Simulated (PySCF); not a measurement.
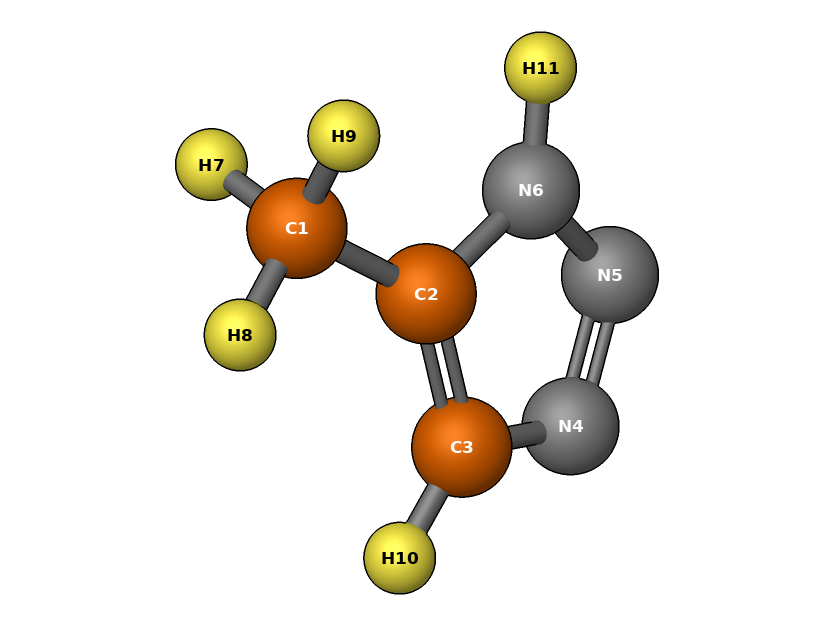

The questions are on isotropic NMR shieldings of the N atoms. Geometry: a distorted geometry made from a computed GFN2-xTB structure, not a minimum. Method: GIAO PBE0/pcSseg-1 NMR shielding, non-relativistic, gas phase (PySCF 2.14.0).

Give the isotropic NMR shieldings of the N atoms atom by atom.

```
atom  σ (ppm)
  N4   −130.5
  N5   −149.0
  N6    −12.9
```

Timing: the PBE0/pcSseg-1 NMR shielding run behind this (11 atoms in its input) took 28 s (wall time) on one thread (processor not recorded).
